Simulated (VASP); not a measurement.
# A slab model of blue phosphorene bilayer, AA

Aim: model blue phosphorene bilayer, AA by a slab and find how far its highest filled level lies below the vacuum.

Main program and level: VASP 6.6.1; LDA; plane waves and PAW (P).

**1. Starting point**

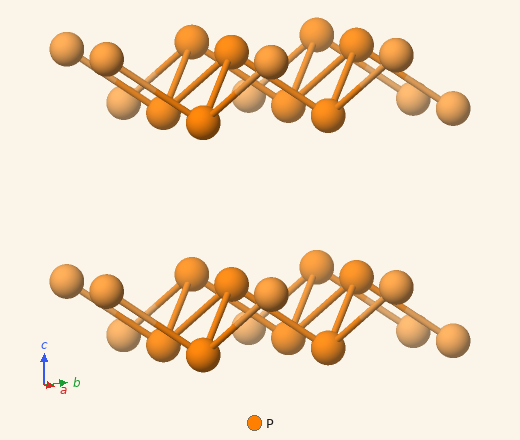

The starting structure, seen from the side, with the c axis up (phosphorus orange). 2×2×1 cells are drawn. Some periodic images of atoms are drawn too.

The cell holds 4 atoms: 4 P. Cell: a = 3.280 Å, b = 3.280 Å, c = 23.680 Å, α = 90.0°, β = 90.0°, γ = 120.0°. Vacuum lies along c.

**2. Surface relaxation**

The sheet's cell relaxes in its plane with the atoms, while the vacuum is kept.

Contents of INCAR:

```
SYSTEM = P
PREC = Normal
ENCUT = 400
EDIFF = 1E-05
NELM = 120
ISMEAR = -1
SIGMA = 0.05
LREAL = .FALSE.
ALGO = Fast
GGA = CA
NBANDS = 16
LORBIT = 11
LWAVE = .FALSE.
LCHARG = .FALSE.
KPAR = 2
IBRION = 2
NSW = 40
ISIF = 3
EDIFFG = -0.02
POTIM = 0.4
IDIPOL = 3
LDIPOL = .TRUE.
DIPOL = 0.5 0.5 0.5
LATTICE_CONSTRAINTS = .TRUE. .TRUE. .FALSE.
```

Contents of POSCAR:

```
P
1.0
    3.2800000000      0.0000000000      0.0000000000
   -1.6400000000      2.8405633244      0.0000000000
    0.0000000000      0.0000000000     23.6800000000
P
4
Direct
    0.6666666667      0.3333333333      0.3800675676
    0.3333333333      0.6666666667      0.4324324324
    0.6666666667      0.3333333333      0.5675675676
    0.3333333333      0.6666666667      0.6199324324
```

Contents of KPOINTS:

```
Automatic mesh
0
Gamma
12 12 1
0 0 0
```

The projector-augmented-wave data sets are P (LDA family, release 64).

Command:

```
mpirun -np 2 vasp_std
```

What it wrote:

```text
[banner, memory and clock lines left out]
running    2 mpi-ranks, on    1 nodes
 distrk:  each k-point on    1 cores,    2 groups
 distr:  one band on    1 cores,    1 groups

 POSCAR found type information on POSCAR P
 POSCAR found :  1 types and       4 ions
 LDA part: xc-table for (Slater(with rela. corr.)+CA(PZ))
 , standard interpolation
 POSCAR, INCAR and KPOINTS ok, starting setup
 FFT: planning ... GRIDC
 FFT: planning ... GRID_SOFT
 FFT: planning ... GRID
 WAVECAR not read
 entering main loop
       N       E                     dE             d eps       ncg     rms          rms(c)
DAV:   1     0.103053111584E+03    0.10305E+03   -0.61237E+03   608   0.752E+02
DAV:   2    -0.140150369367E+02   -0.11707E+03   -0.11276E+03   888   0.157E+02
DAV:   3    -0.237922697359E+02   -0.97772E+01   -0.97300E+01   832   0.529E+01
DAV:   4    -0.240019225783E+02   -0.20965E+00   -0.20913E+00   968   0.922E+00
DAV:   5    -0.240063788689E+02   -0.44563E-02   -0.44556E-02   880   0.118E+00    0.101E+01
RMM:   6    -0.238138429522E+02    0.19254E+00   -0.96154E-02   608   0.150E+00    0.598E+00
RMM:   7    -0.237316538470E+02    0.82189E-01   -0.22780E-01   609   0.225E+00    0.253E-01
RMM:   8    -0.237315156923E+02    0.13815E-03   -0.21832E-02   618   0.956E-01    0.973E-02
RMM:   9    -0.237321711017E+02   -0.65541E-03   -0.56035E-03   682   0.442E-01    0.163E-01
RMM:  10    -0.237321741384E+02   -0.30367E-05   -0.10798E-03   677   0.177E-01    0.425E-01
RMM:  11    -0.237324458723E+02   -0.27173E-03   -0.27134E-04   609   0.990E-02    0.134E-02
RMM:  12    -0.237324818100E+02   -0.35938E-04   -0.87098E-05   564   0.499E-02    0.104E-02
RMM:  13    -0.237324925647E+02   -0.10755E-04   -0.16165E-05   435   0.231E-02    0.991E-03
RMM:  14    -0.237325226156E+02   -0.30051E-04   -0.38350E-06   409   0.133E-02    0.143E-02
RMM:  15    -0.237325700221E+02   -0.47407E-04   -0.83551E-06   420   0.119E-02    0.752E-03
RMM:  16    -0.237325752796E+02   -0.52575E-05   -0.92496E-07   318   0.601E-03
   1 F= -.23732575E+02 E0= -.23732567E+02  d E =-.237326E+02
 curvature:   0.00 expect dE= 0.000E+00 dE for cont linesearch  0.000E+00
 trial: gam= 0.00000 g(F)=  0.103E-01 g(S)=  0.844E-01 ort = 0.000E+00 (trialstep = 0.100E+01)
 search vector abs. value=  0.948E-01
 bond charge predicted
       N       E                     dE             d eps       ncg     rms          rms(c)
DAV:   1    -0.238124685814E+02   -0.79899E-01   -0.25574E+00   728   0.842E+00    0.173E+00
RMM:   2    -0.237831536131E+02    0.29315E-01   -0.10881E-01   608   0.218E+00    0.842E-01
RMM:   3    -0.237682992186E+02    0.14854E-01   -0.43426E-02   612   0.128E+00    0.214E-01
RMM:   4    -0.237683736164E+02   -0.74398E-04   -0.77074E-03   633   0.577E-01    0.186E-01
RMM:   5    -0.237685653152E+02   -0.19170E-03   -0.11512E-03   633   0.247E-01    0.219E-01
RMM:   6    -0.237684564932E+02    0.10882E-03   -0.80202E-04   610   0.166E-01    0.402E-02
RMM:   7    -0.237684654031E+02   -0.89100E-05   -0.13204E-04   656   0.796E-02    0.323E-02
RMM:   8    -0.237684664397E+02   -0.10366E-05   -0.28371E-05   467   0.344E-02
   2 F= -.23768466E+02 E0= -.23768460E+02  d E =-.358912E-01
[...]
3 F= -.23771212E+02 E0= -.23771205E+02  d E =-.386364E-01
 curvature:  -0.39 expect dE=-0.221E-02 dE for cont linesearch -0.101E-07
 trial: gam= 0.05996 g(F)=  0.511E-02 g(S)=  0.625E-03 ort = 0.498E-04 (trialstep = 0.959E+00)
 search vector abs. value=  0.608E-02
 bond charge predicted
       N       E                     dE             d eps       ncg     rms          rms(c)
DAV:   1    -0.237759741123E+02   -0.47566E-02   -0.98237E-02   768   0.167E+00    0.213E-01
RMM:   2    -0.237744882679E+02    0.14858E-02   -0.47525E-03   608   0.434E-01    0.109E-01
RMM:   3    -0.237740223421E+02    0.46593E-03   -0.32242E-03   608   0.316E-01    0.376E-02
RMM:   4    -0.237740722458E+02   -0.49904E-04   -0.51314E-04   657   0.163E-01    0.578E-02
RMM:   5    -0.237740927332E+02   -0.20487E-04   -0.15826E-04   666   0.776E-02    0.788E-02
RMM:   6    -0.237740832884E+02    0.94448E-05   -0.19850E-05   444   0.277E-02
   4 F= -.23774083E+02 E0= -.23774078E+02  d E =-.287158E-02
 trial-energy change:   -0.002872  1 .order   -0.002714   -0.005500    0.000073
 step:   0.9480(harm=  0.9462)  dis= 0.00648  next Energy=   -23.774084 (dE=-0.287E-02)
 reached required accuracy - stopping structural energy minimisation
```

Wall time 11 s (2 MPI ranks of Intel Xeon 6975P-C (Granite Rapids), shared host); peak memory 0.32 GiB; 20 s of CPU time.

The logs omit lines about the potential files and the build; timing stands in the text.

From OUTCAR (step 2):

```text
ion  position               nearest neighbor table
   1  0.667  0.333  0.380-   2 2.26   2 2.26   2 2.26
   2  0.333  0.667  0.432-   1 2.26   1 2.26   1 2.26
   3  0.667  0.333  0.568-   4 2.26   4 2.26   4 2.26
   4  0.333  0.667  0.620-   3 2.26   3 2.26   3 2.26

  LATTYP: Found a hexagonal cell.
 ALAT       =     3.2800000000
 C/A-ratio  =     7.2195121951

 Subroutine GETGRP returns: Found 12 space group operations
 (whereof 12 operations were pure point group operations)

The static configuration has the point symmetry D_3d.

 Found     19 irreducible k-points:

   k-points           NKPTS =     19   k-points in BZ     NKDIM =     19   number of bands    NBANDS=     16

   dimension x,y,z NGX =    16 NGY =   16 NGZ =  120
   dimension x,y,z NGXF=    32 NGYF=   32 NGZF=  240

   ENCUT  =  400.0 eV  29.40 Ry    5.42 a.u.   5.35  5.35 38.62*2*pi/ulx,y,z

   NELECT =      20.0000    total number of electrons

 k-points in reciprocal lattice and weights: Automatic mesh
   0.00000000  0.00000000  0.00000000       0.007
   0.08333333  0.00000000  0.00000000       0.042
   0.16666667  0.00000000  0.00000000       0.042
   0.25000000 -0.00000000  0.00000000       0.042
   0.33333333 -0.00000000  0.00000000       0.042
   0.41666667  0.00000000  0.00000000       0.042
   0.50000000 -0.00000000  0.00000000       0.021
   0.08333333  0.08333333  0.00000000       0.042
   0.16666667  0.08333333  0.00000000       0.083
[...]
0.33333333  0.25000000  0.00000000       0.083
   0.33333333  0.33333333  0.00000000       0.014

 dipolmoment           0.000000      0.000000      0.000000 electrons x Angstroem

 average (electrostatic) potential at core
       1 -91.3387       2 -91.3472       3 -91.3472       4 -91.3387

 E-fermi :  -1.1574

 k-point     1 :       0.0000    0.0000    0.0000
  band No.  band energies     occupation
    ...
      6      -2.2830      2.00000
      7      -2.2830      2.00000
      8      -2.2387      2.00000
      9      -2.2386      2.00000
     10      -1.8299      2.00000
     11       1.7730      0.00000
     12       1.7731      0.00000
     13       1.7967      0.00000
     14       1.7967      0.00000
     15       1.9256      0.00000
    ...

 k-point     2 :       0.0833    0.0000    0.0000
  band No.  band energies     occupation
    ...
      6      -3.2098      2.00000
      7      -3.1479      2.00000
      8      -2.5543      2.00000
      9      -2.5064      2.00000
     10      -1.7700      1.99999
     11       1.4587      0.00000
     12       1.4959      0.00000
     13       2.1171      0.00000
     14       2.1385      0.00000
     15       2.7663      0.00000
    ...

 k-point     3 :       0.1667    0.0000    0.0000
  band No.  band energies     occupation
    ...
      6      -4.8755      2.00000
      7      -3.2447      2.00000
      8      -3.1313      2.00000
      9      -3.0780      2.00000
     10      -1.6804      1.99994
     11       0.7128      0.00000
     12       0.8099      0.00000
     13       2.7470      0.00000
     14       2.8575      0.00000
     15       3.4838      0.00000
    ...

  Total        0.0220274      0.0220274     -0.0967809      0.0000000      0.0000000      0.0000000
  in kB        0.1661505      0.1661505     -0.7300083      0.0000000      0.0000000      0.0000000
  external PRESSURE =      -0.1325691 kB  Pullay stress =       0.0000000 kB

  energy-cutoff  :      400.00
  volume of cell :      212.41
      direct lattice vectors                 reciprocal lattice vectors
     3.218325777  0.000000000  0.000000000     0.310720564  0.179394601  0.000000000
    -1.609162889  2.787151881  0.000000000     0.000000000  0.358789202  0.000000000
     0.000000000  0.000000000 23.680000000     0.000000000  0.000000000  0.042229730

 POSITION                                       TOTAL-FORCE (eV/Angst)
 -----------------------------------------------------------------------------------
      1.60916      0.92905      9.00269         0.000000     -0.000000      0.006707
     -0.00000      1.85810     10.23916        -0.000000     -0.000000      0.009798
      1.60916      0.92905     13.44084        -0.000000      0.000000     -0.009798
     -0.00000      1.85810     14.67731        -0.000000      0.000000     -0.006707
 -----------------------------------------------------------------------------------
    total drift:                                0.000000     -0.000000      0.000000

  FREE ENERGIE OF THE ION-ELECTRON SYSTEM (eV)
  ---------------------------------------------------
  free  energy   TOTEN  =       -23.7740832884 eV

  energy  without entropy=      -23.7740727210  energy(sigma->0) =      -23.77407800

 reached required accuracy - stopping structural energy minimisation

 vacuum level on the upper side and lower side of the slab         4.093         4.093

 total charge
# of ion       s       p       d       tot
------------------------------------------
    1        1.098   1.377   0.000   2.475
    2        1.097   1.376   0.000   2.473
    3        1.097   1.376   0.000   2.473
    4        1.098   1.377   0.000   2.475
--------------------------------------------------
tot          4.389   5.507   0.000   9.896

[... 3 further parts left out ...]
```

CONTCAR:

```
P
   1.00000000000000
     3.2183257770830642    0.0000000000000000    0.0000000000000000
    -1.6091628885415321    2.7871518805959981    0.0000000000000000
     0.0000000000000000    0.0000000000000000   23.6799999999999997
  P
     4
Direct
     0.6666666667000030    0.3333333332999970    0.3801812730335676
     0.3333333332999970    0.6666666667000030    0.4323969772730025
     0.6666666667000030    0.3333333332999970    0.5676030227269976
     0.3333333332999970    0.6666666667000030    0.6198187269664325
```

The gap is read on the k-mesh alone, so it is an upper bound where the band edges lie off the mesh. The run keeps the 12 symmetry operations of its start, so it cannot find a distortion of lower symmetry.

Relaxation path:

```csv
step,energy less that of the first step (eV),largest force (eV/Å),pressure (GPa),volume (Å³)
1,0.0000,0.2752,-1.21,220.63
2,-0.0359,0.3112,0.36,211.81
3,-0.0386,0.1917,0.00,213.61
4,-0.0415,0.0098,-0.01,212.41
```

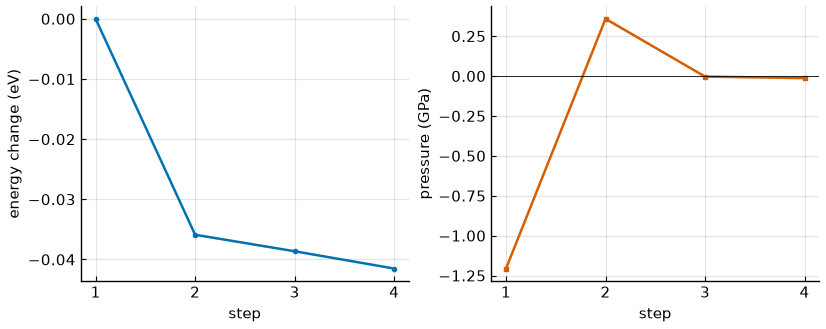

Energy and pressure along the relaxation.

```csv
cell as run,before,after,change
a (Å),3.280,3.218,-1.9 %
b (Å),3.280,3.218,-1.9 %
```

Final coordinates:

```cif
data_structure
_symmetry_space_group_name_H-M 'P 1'
_symmetry_Int_Tables_number 1
_cell_length_a 3.2183
_cell_length_b 3.2183
_cell_length_c 23.6800
_cell_angle_alpha 90.000
_cell_angle_beta 90.000
_cell_angle_gamma 120.000
_cell_volume 212.41
loop_
_atom_site_label
_atom_site_type_symbol
_atom_site_fract_x
_atom_site_fract_y
_atom_site_fract_z
_atom_site_occupancy
P1 P 0.66667 0.33333 0.38018 1
P2 P 0.33333 0.66667 0.43240 1
P3 P 0.66667 0.33333 0.56760 1
P4 P 0.33333 0.66667 0.61982 1
```

This step gave:

* electronic cycles: 36
* electrons: 20
* free energy (TOTEN): -23.77 eV
* Fermi energy: -1.157 eV
* metallic: no
* dipole moment: 0, 0, 0 e·Å
* gap on the k-mesh: 0.9298 eV
* least direct gap on the k-mesh: 1.724 eV

The run ended after 4 ionic steps, 0.042 eV below its first step, once forces and stress met EDIFFG = -0.02.

(Continued in part 2 of 3.)

[Lines on the potential files, build, host, timing and source positions are cut from VASP's logs without a mark.]

[Logs are printed without paths, hosts, clocks, repeated set-up lines and the standing remarks that a program may print on its own settings, such as how far it seeks lower states.]

[Hosts, paths, dates, database ids (printed as entryN), source tags and the programs' standing remarks are cut or masked in the printed files.]

[Runs that stopped without an error message from VASP are left out.]

[In band tables of VASP the shares of atoms and orbitals are scaled to a sum of 1 inside the atoms' spheres.]
